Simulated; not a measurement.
# W(100) / 3 layers MgO / W(100) under bias

How does W(100) / 3 layers MgO / W(100) conduct as the bias rises, and where does the voltage fall?

Main program and level: unnamed code; plane-wave DFT, PBE+D3(BJ), PAW files; relaxation of a short slab with its lowest layers held; PAW set soft_1, in the first sound run; inputs show where later runs differ.

## (1) Set-up

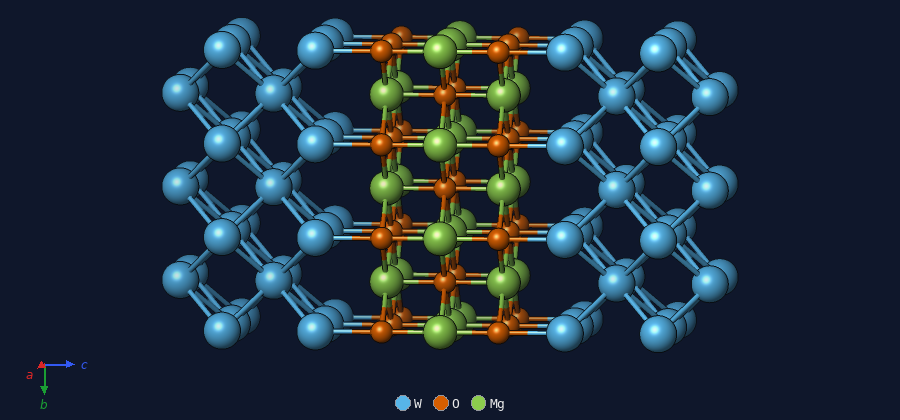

The starting structure, seen from the side, with the c axis across the page (tungsten blue, oxygen orange, magnesium green). 2×3×1 cells are drawn. Some periodic images of atoms are drawn too.

The cell holds 14 atoms: 8 W, 3 O and 3 Mg. Its edges and angles: a = 3.165 Å, b = 3.165 Å, c = 32.959 Å, α = 90.0°, β = 90.0°, γ = 90.0°. It derives from MgO and W. Vacuum lies along c.

## (2) Relaxing the junction's middle

The distances at the junction aren't known in advance. A short slab of four layers a side finds them cheaply; its lowest layers are held. D3(BJ) dispersion is added in case the barrier binds weakly; it also acts between the metal's atoms, where it tends to overbind.

Contents of input.yaml:

```yaml
crystal:
  lattice:
    - [3.1648, 0.0, 0.0]
    - [0.0, 3.1648, 0.0]
    - [0.0, 0.0, 32.9590311865]
  atoms:
    - { symbol: W, position: [0.5, 0.5, 0.1820441859] }
    - { symbol: W, position: [0.0, 0.0, 0.2300553058] }
    - { symbol: W, position: [0.5, 0.5, 0.2780664258] }
    - { symbol: W, position: [0.0, 0.0, 0.3260775458] }
    - { symbol: O, position: [0.0, 0.0, 0.3943562092] }
    - { symbol: Mg, position: [0.5, 0.5, 0.3943562092] }
    - { symbol: O, position: [0.5, 0.5, 0.4544889535] }
    - { symbol: Mg, position: [0.0, 0.0, 0.4544889535] }
    - { symbol: O, position: [0.0, 0.0, 0.5146216978] }
    - { symbol: Mg, position: [0.5, 0.5, 0.5146216978] }
    - { symbol: W, position: [0.0, 0.0, 0.5829003613] }
    - { symbol: W, position: [0.5, 0.5, 0.6309114813] }
    - { symbol: W, position: [0.0, 0.0, 0.6789226012] }
    - { symbol: W, position: [0.5, 0.5, 0.7269337212] }
kpoints:
  mp_grid: { grid: [8, 8, 1] }
hamiltonian:
  xc: pbe
  dispersion: d3bj
  pseudopotentials: { kind: paw, paw: { folder: soft_1 } }
scf:
  occupations: { method: fermi_dirac, width: 0.1 }
relax:
  f_tol: 0.03
  max_steps: 80
  constraints: [{ sites: [0, 1] }]
output:
  write_potential: true
  write_density: true
  volumetric_format: npy
```

On the command line:

```sh
dft run input.yaml --threads 4 --pin off --max-ram 15360MiB --backend cpu --events-out ev --progress --plain --runs-dir out
```

Numbers of over 12 decimals in the logs are rounded to 6 here.

The log of the run:

```text
Warning: crystal.symmetry: narrowed to the stabiliser of the relax constraints — unitary ops 16 → 8; lowered at sites 0, 1, 12, 13 (the operations that carried what is held of a site onto what its image site leaves free; the constrained walk keeps no symmetry that its constraints do not admit)
Engine: dft, aarch64-unknown-linux-gnu
Pseudopotentials: kind: paw
Pseudopotential: W, paw, valence charge 14, recommended cutoff 420 eV (normal), soft_1/W.paw
Pseudopotential: O, paw, valence charge 6, recommended cutoff 420 eV (normal), soft_1/O.paw
Pseudopotential: Mg, paw, valence charge 10, recommended cutoff 420 eV (normal), soft_1/Mg.paw
Functional definition: PBE
  parameter kappa = 0.804
  parameter beta = 0.066725
  exchange = pbe_x(kappa = kappa, mu = beta*pi^2/3)
  correlation = pbe_c(beta = beta)
Crystal: 14 atoms, lattice volume = 330.116 Å³
Basis set: ecut = 420 eV, 6495 PW (Γ), exchange–correlation on 48×48×450 points (8 copies of the dense FFT grid, shifted against one another)
Bands: 96, of which v1, the nominal top of the filled ones, is band 80 counted from 1 (79 counted from 0)
Symmetry: 8 space group operations
k-points: 15 of 64
Non-local potential: W, projectors of the file, l = 0: 3, l = 1: 2, l = 2: 2, l = 3: 1
Non-local potential: O, projectors of the file, l = 0: 2, l = 1: 2, l = 2: 1
Non-local potential: Mg, projectors of the file, l = 0: 3, l = 1: 2, l = 2: 1
PAW form: soft (Blöchl's): semilocal exchange-correlation on the pseudo side does not see the compensation charge
PAW one-centre angular grid: W, 590 points (default); XC on 64 Gauss nodes
PAW one-centre angular grid: O, 110 points (default); XC on 64 Gauss nodes
PAW one-centre angular grid: Mg, 110 points (default); XC on 64 Gauss nodes
Initial density: superposition of atomic densities (neutral atoms: chi_scale 0, normalization atom)
Initial wavefunctions: pseudopotential atomic-orbital guess
Functional: x = pbe(κ = 0.804, μ = 0.219515), c = pbe(β = 0.066725)
SCF iter   1: F=—  HF=-90575.596505 eV  |F-HF|=—  |Δ(HF+E_count)|=         —  Δρ=8.32e-2  dr2=7.78e1  ethr=3.10e-3  ⟨swp⟩=7.6  Hψ=6260  notcnv=0
preconditioner: auto → LDOS  [metal: Δε(μ)=0.076 eV  Ē_g=6.141 eV  σ=0.100 eV  W_gap=0.19  n_scr=84 (ndim 8)  ℏωp=16.6 eV  f_vac=0.348  D(μ)=7.54/eV (n_scr^D=40)  β→1.0]
SCF iter   2: F=—  HF=-90577.418783 eV  |F-HF|=—  |Δ(HF+E_count)|=    1.82e0  Δρ=1.17e-1  dr2=1.23e2  ethr=3.10e-3  ⟨swp⟩=6.7  Hψ=4740  notcnv=0  defer=6
SCF iter   3: F=—  HF=-90566.037736 eV  |F-HF|=—  |Δ(HF+E_count)|=    1.14e1  Δρ=1.67e-2  dr2=7.34e-1  ethr=3.10e-3  ⟨swp⟩=5.1  Hψ=3586  notcnv=0  defer=23
SCF iter   4: F=—  HF=-90565.996012 eV  |F-HF|=—  |Δ(HF+E_count)|=   4.17e-2  Δρ=5.03e-3  dr2=2.67e-1  ethr=4.59e-4  ⟨swp⟩=2.8  Hψ=2542  notcnv=0  defer=15
SCF iter   5: F=—  HF=-90565.984429 eV  |F-HF|=—  |Δ(HF+E_count)|=   1.16e-2  Δρ=2.04e-3  dr2=9.48e-2  ethr=1.67e-4  ⟨swp⟩=2.2  Hψ=1999  notcnv=0  defer=15
SCF iter   6: F=—  HF=-90565.984598 eV  |F-HF|=—  |Δ(HF+E_count)|=   1.69e-4  Δρ=6.22e-4  dr2=6.98e-3  ethr=5.93e-5  ⟨swp⟩=1.9  Hψ=1551  notcnv=0  defer=15
SCF iter   7: F=—  HF=-90565.984511 eV  |F-HF|=—  |Δ(HF+E_count)|=   8.74e-5  Δρ=2.00e-4  dr2=2.24e-4  ethr=4.36e-6  ⟨swp⟩=2.4  Hψ=2021  notcnv=0  defer=15
SCF iter   8: F=—  HF=-90565.984551 eV  |F-HF|=—  |Δ(HF+E_count)|=   4.05e-5  Δρ=8.50e-5  dr2=9.41e-5  ethr=1.40e-7  ⟨swp⟩=2.9  Hψ=2186  notcnv=0  defer=15
SCF iter   9: F=-90565.984548 eV  HF=-90565.984549 eV  |F-HF|=2.55e-7  |Δ(HF+E_count)|=   2.90e-6  Δρ=2.28e-5  dr2=3.56e-6  ethr=1.41e-8  ⟨swp⟩=11.9  Hψ=13386  notcnv=0
SCF 1 converged in 9 iterations: F = -90565.984548 eV  dr2 = 3.56e-6
  greatest PAW one-centre occupation: 1.000 electrons in one spin orbital (limit 2), on the Mg atom at site 7 (counted from 0), in its partial waves of l = 0
relax step   1: F+E_penalty+E_count = -90565.98454827 eV  Δ(F+E_penalty+E_count) = +0.000e0 eV  max|allowed force component| = 1.713e0 eV/Å  Δτ_max = 0.0000 Å  (9 SCF iters, dr2 threshold 2.25e-5 eV, accepted)
Initial density: handed on by an earlier stage of this run
Initial wavefunctions: those handed on with the density
SCF iter   1: F=—  HF=-90566.674358 eV  |F-HF|=—  |Δ(HF+E_count)|=         —  Δρ=1.62e-2  dr2=8.05e0  ethr=3.10e-3  ⟨swp⟩=5.7  Hψ=3537  notcnv=0  defer=1
preconditioner: auto → LDOS  [metal: Δε(μ)=0.014 eV  Ē_g=6.929 eV  σ=0.100 eV  W_gap=0.03  n_scr=84 (ndim 8)  ℏωp=17.3 eV  f_vac=0.358  D(μ)=9.82/eV (n_scr^D=76)  β→1.0]
SCF iter   2: F=—  HF=-90566.550802 eV  |F-HF|=—  |Δ(HF+E_count)|=   1.24e-1  Δρ=6.39e-3  dr2=6.12e-1  ethr=3.10e-3  ⟨swp⟩=2.0  Hψ=2000  notcnv=0  defer=9
SCF iter   3: F=—  HF=-90566.498105 eV  |F-HF|=—  |Δ(HF+E_count)|=   5.27e-2  Δρ=2.49e-3  dr2=7.67e-2  ethr=3.82e-4  ⟨swp⟩=2.6  Hψ=2237  notcnv=0  defer=8
SCF iter   4: F=—  HF=-90566.488264 eV  |F-HF|=—  |Δ(HF+E_count)|=   9.84e-3  Δρ=5.39e-4  dr2=2.14e-3  ethr=4.79e-5  ⟨swp⟩=2.4  Hψ=2035  notcnv=0  defer=8
SCF iter   5: F=—  HF=-90566.488105 eV  |F-HF|=—  |Δ(HF+E_count)|=   1.59e-4  Δρ=3.42e-4  dr2=7.06e-4  ethr=1.34e-6  ⟨swp⟩=2.9  Hψ=2480  notcnv=0  defer=8
SCF iter   6: F=—  HF=-90566.488096 eV  |F-HF|=—  |Δ(HF+E_count)|=   8.87e-6  Δρ=1.63e-4  dr2=1.86e-4  ethr=4.41e-7  ⟨swp⟩=2.1  Hψ=1889  notcnv=0  defer=8
SCF iter   7: F=-90566.488076 eV  HF=-90566.488085 eV  |F-HF|=8.93e-6  |Δ(HF+E_count)|=   1.10e-5  Δρ=4.40e-5  dr2=1.48e-5  ethr=6.25e-8  ⟨swp⟩=12.0  Hψ=14010  notcnv=0
SCF 2 converged in 7 iterations: F = -90566.488076 eV  dr2 = 1.48e-5
relax step   2: F+E_penalty+E_count = -90566.48807618 eV  Δ(F+E_penalty+E_count) = -5.035e-1 eV  max|allowed force component| = 1.363e0 eV/Å  Δτ_max = 0.1947 Å  (7 SCF iters, dr2 threshold 1.00e-4 eV, accepted)
SCF iter   1: F=—  HF=-90566.903432 eV  |F-HF|=—  |Δ(HF+E_count)|=         —  Δρ=1.62e-2  dr2=1.18e1  ethr=3.10e-3  ⟨swp⟩=5.3  Hψ=3452  notcnv=0  defer=2
preconditioner: auto → LDOS  [metal: Δε(μ)=0.092 eV  Ē_g=6.929 eV  σ=0.100 eV  W_gap=0.23  n_scr=84 (ndim 8)  ℏωp=17.3 eV  f_vac=0.362  D(μ)=9.21/eV (n_scr^D=66)  β→1.0]
SCF iter   2: F=—  HF=-90566.688577 eV  |F-HF|=—  |Δ(HF+E_count)|=   2.15e-1  Δρ=4.40e-3  dr2=6.25e-1  ethr=3.10e-3  ⟨swp⟩=2.0  Hψ=1812  notcnv=0  defer=5
SCF iter   3: F=—  HF=-90566.679090 eV  |F-HF|=—  |Δ(HF+E_count)|=   9.49e-3  Δρ=1.87e-3  dr2=5.99e-2  ethr=3.91e-4  ⟨swp⟩=2.1  Hψ=2032  notcnv=0  defer=8
SCF iter   4: F=—  HF=-90566.673817 eV  |F-HF|=—  |Δ(HF+E_count)|=   5.27e-3  Δρ=5.01e-4  dr2=1.47e-3  ethr=3.75e-5  ⟨swp⟩=2.6  Hψ=1997  notcnv=0  defer=8
SCF iter   5: F=—  HF=-90566.673565 eV  |F-HF|=—  |Δ(HF+E_count)|=   2.51e-4  Δρ=2.41e-4  dr2=2.35e-4  ethr=9.22e-7  ⟨swp⟩=3.0  Hψ=2670  notcnv=0  defer=8
SCF iter   6: F=—  HF=-90566.673563 eV  |F-HF|=—  |Δ(HF+E_count)|=   2.37e-6  Δρ=1.02e-4  dr2=6.13e-5  ethr=6.25e-8  ⟨swp⟩=12.1  Hψ=14301  notcnv=0
SCF iter   7: F=-90566.673561 eV  HF=-90566.673561 eV  |F-HF|=1.00e-7  |Δ(HF+E_count)|=   1.97e-6  Δρ=2.50e-5  dr2=4.98e-6  ethr=3.83e-8  ⟨swp⟩=13.1  Hψ=14161  notcnv=0
SCF 3 converged in 7 iterations: F = -90566.673561 eV  dr2 = 4.98e-6
relax step   3: F+E_penalty+E_count = -90566.67356088 eV  Δ(F+E_penalty+E_count) = -1.855e-1 eV  max|allowed force component| = 7.888e-1 eV/Å  Δτ_max = 0.1943 Å  (7 SCF iters, dr2 threshold 1.00e-4 eV, accepted)
[...]
relax step   4: F+E_penalty+E_count = -90566.76373036 eV  Δ(F+E_penalty+E_count) = -9.017e-2 eV  max|allowed force component| = 1.886e-1 eV/Å  Δτ_max = 0.1816 Å  (7 SCF iters, dr2 threshold 1.00e-4 eV, accepted)
[...]
relax step   5: F+E_penalty+E_count = -90566.77380815 eV  Δ(F+E_penalty+E_count) = -1.008e-2 eV  max|allowed force component| = 6.074e-2 eV/Å  Δτ_max = 0.0867 Å  (7 SCF iters, dr2 threshold 2.22e-6 eV, accepted)
SCF iter   1: F=—  HF=-90566.775984 eV  |F-HF|=—  |Δ(HF+E_count)|=         —  Δρ=1.68e-3  dr2=9.37e-2  ethr=6.01e-4  ⟨swp⟩=2.5  Hψ=2128  notcnv=0  defer=14
preconditioner: auto → LDOS  [metal: Δε(μ)=0.002 eV  Ē_g=6.982 eV  σ=0.100 eV  W_gap=0.00  n_scr=84 (ndim 8)  ℏωp=17.3 eV  f_vac=0.369  D(μ)=10.41/eV (n_scr^D=76)  β→1.0]
SCF iter   2: F=—  HF=-90566.774508 eV  |F-HF|=—  |Δ(HF+E_count)|=   1.48e-3  Δρ=4.62e-4  dr2=1.40e-3  ethr=5.86e-5  ⟨swp⟩=1.0  Hψ=1665  notcnv=0  defer=14
SCF iter   3: F=—  HF=-90566.774424 eV  |F-HF|=—  |Δ(HF+E_count)|=   8.43e-5  Δρ=2.54e-4  dr2=6.10e-4  ethr=8.77e-7  ⟨swp⟩=3.0  Hψ=2485  notcnv=0  defer=14
SCF iter   4: F=—  HF=-90566.774352 eV  |F-HF|=—  |Δ(HF+E_count)|=   7.16e-5  Δρ=4.66e-5  dr2=1.03e-5  ethr=3.81e-7  ⟨swp⟩=2.0  Hψ=1910  notcnv=0  defer=14
SCF iter   5: F=—  HF=-90566.774731 eV  |F-HF|=—  |Δ(HF+E_count)|=   3.79e-4  Δρ=2.98e-5  dr2=3.95e-6  ethr=6.45e-9  ⟨swp⟩=3.0  Hψ=3023  notcnv=0  defer=14
SCF iter   6: F=—  HF=-90566.774731 eV  |F-HF|=—  |Δ(HF+E_count)|=   2.02e-8  Δρ=1.12e-5  dr2=5.36e-7  ethr=2.47e-9  ⟨swp⟩=2.1  Hψ=1819  notcnv=0  defer=14
SCF iter   7: F=-90566.774731 eV  HF=-90566.774731 eV  |F-HF|=4.75e-8  |Δ(HF+E_count)|=   4.26e-8  Δρ=2.82e-6  dr2=4.19e-8  ethr=6.25e-11  ⟨swp⟩=11.5  Hψ=11263  notcnv=0
SCF 6 converged in 7 iterations: F = -90566.774731 eV  dr2 = 4.19e-8
relax step   6: F+E_penalty+E_count = -90566.77473093 eV  Δ(F+E_penalty+E_count) = -9.228e-4 eV  max|allowed force component| = 1.529e-2 eV/Å  Δτ_max = 0.0152 Å  (7 SCF iters, accepted)
NSCF: frozen V_eff on 15 k-points
the band table was solved once a step of the walk had ended and its energy, with any forces and stress, was formed, with the checks that follow a solve (6691 applications of the Hamiltonian). They found nothing against the state; the energy, forces and stress were not computed again (output.eigenvalues in the input reference)
WARN: The output density's exchange-correlation potential varies sharply where the density is thin. Do not read a vacuum level from v_tot or v_xc, or from such a field of the output density. On a cell that repeats whose density bears no net charge and no dipole along the vacuum's axis use v_es (v_loc + v_h of the components); under efield.dipole_correction with no amplitude use v_es + v_field, which holds any externa [...]
SCF converged after 7 iterations
Free energy (F): -90566.774731 eV
Harris-Foulkes:  -90566.774731 eV  (|F-HF|=4.75e-8)
Internal energy: -90566.431526 eV  (E = F + TS)
E sigma→0 (E₀):  -90566.603129 eV
Entropy (-TS):   -0.343204 eV (-24.515 meV/atom)
Fermi energy:    8.796081 eV
--- Per-component energies (eV) ---
  E_band       = -3171.144639
  E_kinetic    = 4095.904695
  E_local      = -222809.557218  (includes V_loc(G=0)·N_el)
  E_nonlocal   = 541.708393
  E_hartree    = 109393.173544
  E_xc         = -2434.290946
  E_vxc        = -2225.192707  (∫ρ·V_xc dr)
  E_paw        = -70014.224216  (= ΣΔE_a)
  E_vpaw       = -1560.426876  (= ΣTr[D̂ρ^β])
  E_aug_tail   = 0.002909  (compensation charges beyond the density's cutoff)
  E_ewald      = 90666.709312
  E_disp       = -5.858000  (pairwise vdW)
  E_smearing   = -0.343204  (= −TS)
  E_closure    = -0.000000  (closes the sum)
  Σ components = -90566.774731   (vs F -90566.774731, Δ=0.00e0)
--- Forces (eV/Å), atoms counted from 1 ---
  atom   1  W      0.00000000     0.00000000     1.86343936
  atom   2  W     -0.00000000     0.00000000    -1.86188390
  atom   3  W      0.00000000     0.00000000     0.00433730
  atom   4  W     -0.00000000     0.00000000    -0.00416703
  atom   5  O      0.00000000     0.00000000     0.00043610
  atom   6  Mg     0.00000000     0.00000000     0.00936658
  atom   7  O      0.00000000     0.00000000     0.00152422
  atom   8  Mg    -0.00000000     0.00000000    -0.00406186
  atom   9  O     -0.00000000     0.00000000     0.00444985
  atom  10  Mg    -0.00000000     0.00000000    -0.01529202
  atom  11  W      0.00000000     0.00000000    -0.00708098
  atom  12  W     -0.00000000     0.00000000     0.00939019
  atom  13  W      0.00000000     0.00000000     0.00871150
  atom  14  W     -0.00000000     0.00000000    -0.00928010
  max |Σ_I F_I| component: 1.11e-4 eV/Å
--- Band table (eV; the first three rows and the last of 15) ---
  k-point 0: bands = [... 76 lower, 8.5339, 8.5662, 8.6698, 8.6698, 8.6927, 8.6927, 9.0021, 9.3695, ... 12 higher]
  k-point 1: bands = [... 76 lower, 8.6604, 8.6688, 8.7675, 8.8309, 8.8793, 8.9296, 9.1532, 9.1664, ... 12 higher]
  k-point 2: bands = [... 76 lower, 8.1404, 8.4948, 8.5774, 8.6130, 8.6278, 8.7985, 9.5690, 9.6690, ... 12 higher]
  k-point 14: bands = [... 76 lower, 9.9862, 9.9862, 10.1474, 10.1474, 10.7783, 10.8197, 11.1777, 11.1777, ... 12 higher]
--- Relaxed structure (6 steps of the walk, 6 accepted, 0 SCFs on fresh bases) ---
  F+E_penalty+E_count = -90566.77473093 eV   max|allowed force component| = 1.529e-2 eV/Å
  atoms:
    - { symbol: W, position: [0.5, 0.5, 0.182044] }
    - { symbol: W, position: [0.0, 0.0, 0.230055] }
    - { symbol: W, position: [0.5, 0.5, 0.280098] }
    - { symbol: W, position: [0, 0.0, 0.323190] }
    - { symbol: O, position: [0, 0.0, 0.388113] }
    - { symbol: Mg, position: [0.5, 0.5, 0.384696] }
    - { symbol: O, position: [0.5, 0.5, 0.448443] }
    - { symbol: Mg, position: [0, 0.0, 0.448443] }
    - { symbol: O, position: [0, 0.0, 0.508783] }
    - { symbol: Mg, position: [0.5, 0.5, 0.512142] }
    - { symbol: W, position: [0, 0.0, 0.573722] }
    - { symbol: W, position: [0.5, 0.5, 0.615484] }
    - { symbol: W, position: [0, 0.0, 0.667907] }
    - { symbol: W, position: [0.5, 0.5, 0.709278] }
```

It took 70 s on 4 threads of Arm Neoverse V2, shared host; peak memory 1.1 GiB; 4.6 min of CPU time.

Step by step:

| step | energy less that of the first step (eV) | largest force component (eV/Å) |
| --- | --- | --- |
| 1 | 0.0000 | 1.7126 |
| 2 | -0.5035 | 1.3634 |
| 3 | -0.6890 | 0.7888 |
| 4 | -0.7792 | 0.1886 |
| 5 | -0.7893 | 0.0607 |
| 6 | -0.7902 | 0.0153 |

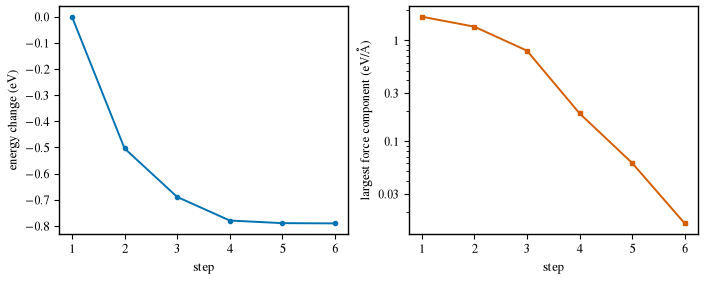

Energy and largest force along the relaxation.

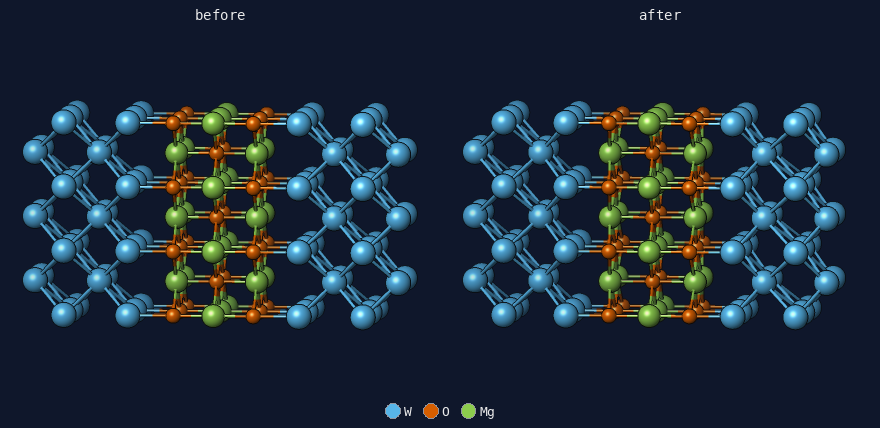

The structure before and after the relaxation, drawn at the same scale.

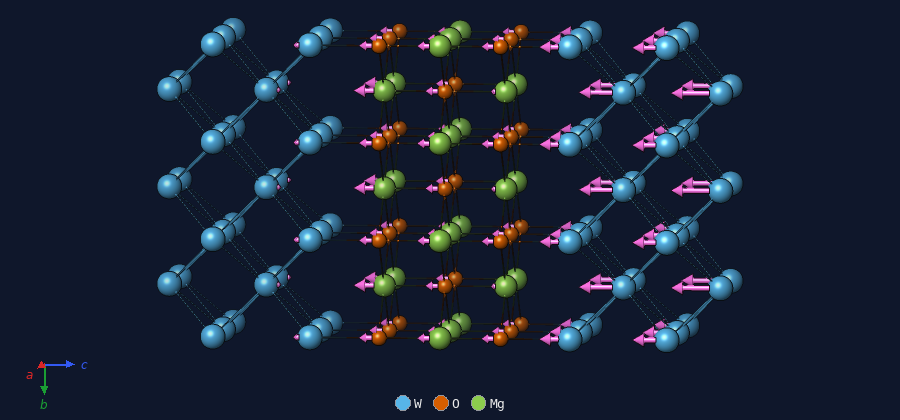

Displacements in the relaxation, exaggerated; the longest in the cell stands for 0.58 Å. 2×3×1 cells are drawn. Some periodic images of atoms are drawn too.

The atoms that moved most (Å):

| atom | dx | dy | dz | length |
| --- | --- | --- | --- | --- |
| W14 | 0.000 | 0.000 | -0.582 | 0.582 |
| W12 | 0.000 | 0.000 | -0.508 | 0.508 |
| W13 | 0.000 | 0.000 | -0.363 | 0.363 |
| Mg6 | 0.000 | 0.000 | -0.318 | 0.318 |
| W11 | 0.000 | 0.000 | -0.303 | 0.303 |
| O5 | 0.000 | 0.000 | -0.206 | 0.206 |
| Mg8 | 0.000 | 0.000 | -0.199 | 0.199 |
| O7 | 0.000 | 0.000 | -0.199 | 0.199 |

This step gave:

```
free energy             : -90566.7747 eV
energy at zero smearing : -90566.6031 eV
Fermi energy            : 8.796 eV
```

The largest force component on a free atom ends at 0.015 eV/Å, under the tolerance of 0.03, after 6 steps.

(Part 1 of 2 ends here.)

[Logs are printed without paths, hosts, clocks, repeated set-up lines and the standing remarks that a program may print on its own settings, such as how far it seeks lower states.]

[Hosts, paths, dates, database ids (printed as entryN), source tags and the programs' standing remarks are cut or masked in the printed files.]
